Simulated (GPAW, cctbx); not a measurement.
# Convergence of structure factors with the cutoff: TiO₂

TiO₂ in the tetragonal space group P4₂/mnm, with a = 4.648 Å and c = 2.972 Å. Three structure factors of the conventional cell, by PBE in GPAW, with cutoffs from 300 eV to 750 eV on a 4 × 4 × 6 mesh. The cell and the atoms were relaxed with PBE first.

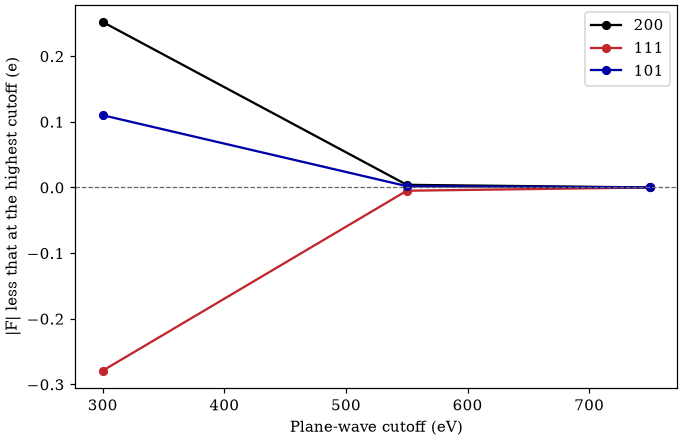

At 300 eV the worst of the three is off by 0.279 e from the last run. From 550 eV on, all three stay within 0.005 e of it. Bonding changes these structure factors by 1.04, 0.93 and 0.71 e.

Unless a measurement is named, the values are calculated.

Wall times of the underlying runs (TiO2), on shared hosts:

| program | run | level | atoms | k-mesh | cutoff | hardware | wall time |
| --- | --- | --- | --- | --- | --- | --- | --- |
| GPAW | SCF and density | PBE | 6 | 6×4×4 | 550 eV | 4 MPI ranks of Arm Neoverse V2 | 16 s |
| GPAW | SCF and density | PBE | 6 | 6×4×4 | 300 eV | 4 MPI ranks of Arm Neoverse V2 | 7.6 s |
| GPAW | SCF and density | PBE | 6 | 6×4×4 | 750 eV | 4 MPI ranks of Arm Neoverse V2 | 20 s |
| cctbx | structure factors | – | – | – | – | 1 thread of Arm Neoverse V2 | 0.24 s |

Each time is that of one step. Some steps read the files of earlier runs, which need not all be listed here.
